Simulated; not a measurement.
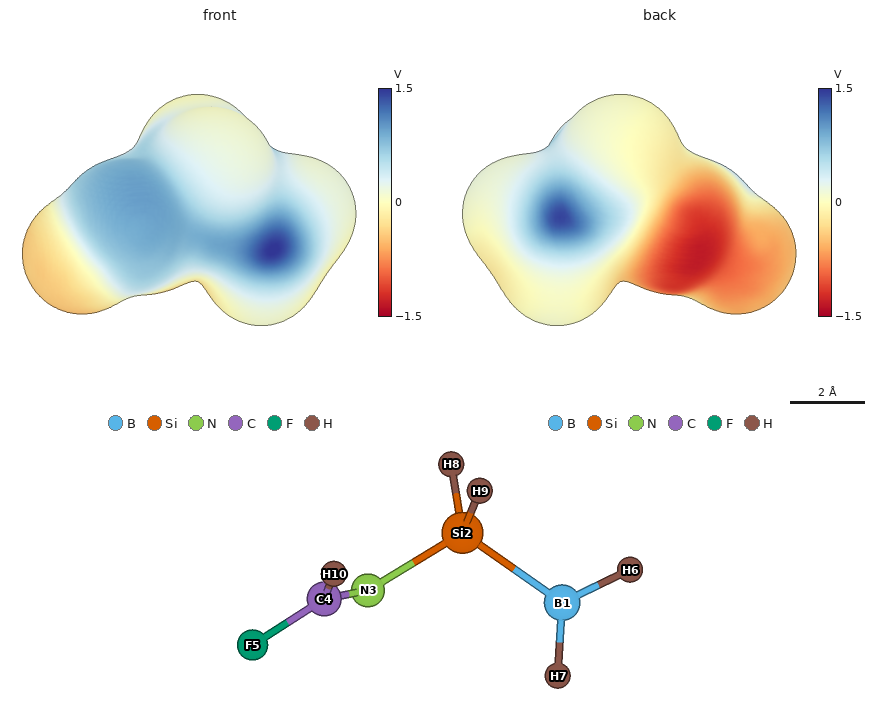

*CH5BFNSi (SMILES B[SiH2]N=CF). The electrostatic potential painted on the density surface at 0.001 e/bohr³, seen from the front and from behind; red is negative and blue positive. The bare structure is drawn below in the same view.*

Computed with an electronic-structure code, RKS revPBE-D4/6-31G*.

Input

```
crystal:
  periodic: [false, false, false]
  atoms:
    - { symbol: B, position_ang: [-1.6369, -0.0077, -0.5642] }
    - { symbol: Si, position_ang: [-0.4257, -0.5869, 0.7593] }
    - { symbol: "N", position_ang: [1.1871, -0.6128, 0.0591] }
    - { symbol: C, position_ang: [1.8812, 0.4662, -0.3296] }
    - { symbol: F, position_ang: [3.0616, 0.3745, -0.8613] }
    - { symbol: H, position_ang: [-2.3186, 1.0304, -0.3811] }
    - { symbol: H, position_ang: [-1.7807, -0.5509, -1.5875] }
    - { symbol: H, position_ang: [-0.7589, -1.9237, 1.1777] }
    - { symbol: H, position_ang: [-0.448, 0.3338, 1.9643] }
    - { symbol: H, position_ang: [1.3219, 1.4258, -0.2338] }
basis:
  gaussian: { orbitals: "6-31G*" }
hamiltonian:
  xc: revpbe
  dispersion: d4
relax:
  f_tol: 0.015
  max_steps: 40
output:
  orbitals: {}
```

Run with:

```sh
dft run input.yaml --threads 1 --pin off --max-ram 2048MiB --backend cpu --events-out ev --progress --plain --runs-dir out
```

The fields are those of the relaxed geometry.

**Which sites attract a positive test charge, and which a negative one?**

A positive charge is drawn to the negative regions and a negative charge to the positive ones. The most negative region (about −1.3 V) lies over N3, the most positive (about +1.4 V) over B1. N3 is a likely acceptor of a hydrogen bond.

Timing: the revPBE-D4/6-31G* relaxation behind this (10 atoms in its input) took 60 s on one thread of Arm Neoverse V2, with a peak memory of 0.17 GiB. The host was shared, and the program was a development build.
